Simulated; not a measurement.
CH₄GaN···CH₄

```yaml
atoms:
  - { symbol: Ga, position_ang: [-0.6059, -1.1603, -0.8650] }
  - { symbol: C, position_ang: [0.6579, 0.7982, 1.6998] }
  - { symbol: N, position_ang: [-0.7475, -2.2897, 0.4202] }
  - { symbol: H, position_ang: [0.2856, -0.2442, 1.7485] }
  - { symbol: C, position_ang: [-0.2560, 0.4402, -1.9203] }
  - { symbol: H, position_ang: [1.5432, 0.8529, 1.0373] }
  - { symbol: H, position_ang: [-0.1362, 1.4667, 1.3146] }
  - { symbol: H, position_ang: [0.9464, 1.1323, 2.7140] }
  - { symbol: H, position_ang: [-1.1166, -3.2329, 0.2230] }
  - { symbol: H, position_ang: [-0.8463, 1.2873, -1.5206] }
  - { symbol: H, position_ang: [-0.5466, 0.2608, -2.9735] }
  - { symbol: H, position_ang: [0.8220, 0.6888, -1.8781] }
```

All numbers below come from RKS PBE-D4/def2-SVP.

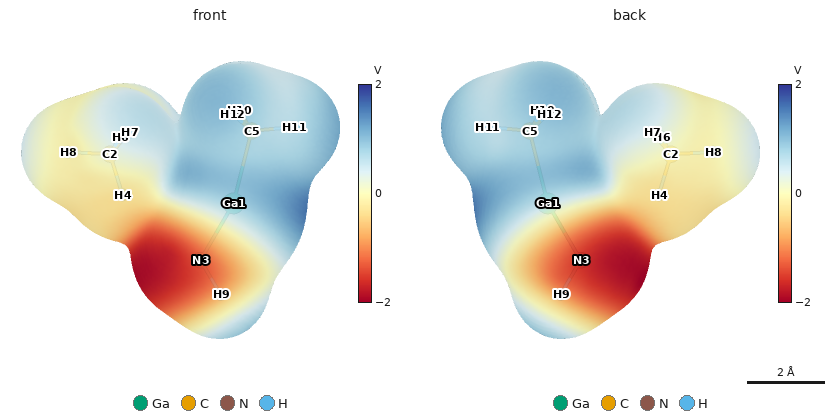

Figure 1. The electrostatic potential painted on the density surface at 0.002 e/bohr³, seen from the front and from behind; red is negative and blue positive.

Question: Describe the electrostatic potential map.

Answer: The most negative region (about −1.9 V, or −44 kcal/mol for a unit charge) lies over N3, the most positive (about +1.5 V, or +35 kcal/mol for a unit charge) over Ga1. N3 is a likely acceptor of a hydrogen bond.

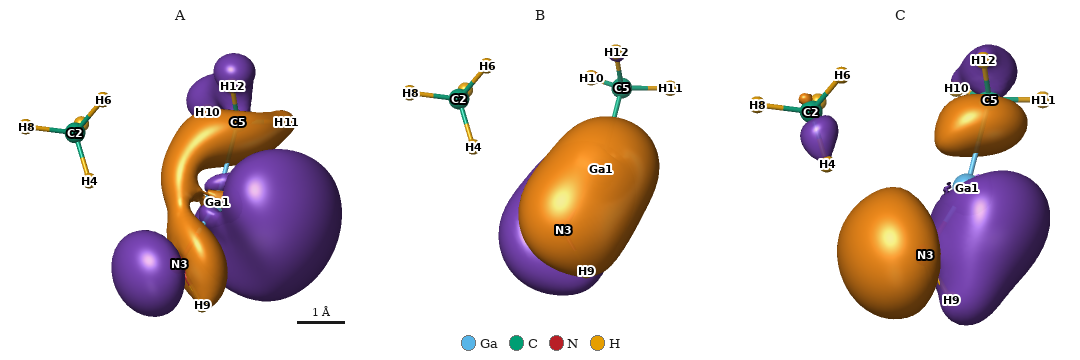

Figure 2. Three frontier orbitals at ±0.08 Å⁻³ᐟ² (orange and purple are the two phases), in no order.

Question: Which picture is the HOMO−1, the HOMO and the LUMO?

Answer: C is the HOMO−1 (−5.69 eV). By Hirshfeld shares it lies mainly on N3 (about 65 %) and Ga1 (about 20 %). B is the HOMO (−4.95 eV). Its weight (Hirshfeld) is mainly on N3 (about 65 %) and Ga1 (about 25 %). A is the LUMO (−1.74 eV). Its weight (Hirshfeld) is mainly on Ga1 (about 60 %), N3 (about 20 %) and C5 (about 10 %).

Question: What is the HOMO–LUMO gap?

Answer: 3.21 eV between the orbital energies.

Run time: the PBE-D4/def2-SVP relaxation behind this (12 atoms in its input) took 7.9 s (wall time) on 2 threads of Intel Xeon 6975P-C (Granite Rapids), with a peak memory of 0.16 GiB. Command: `dft run input.yaml --threads 2 --pin off --max-ram 3072MiB --backend cpu --events-out ev --progress --plain --runs-dir out`. The host was shared, and the program was a development build.
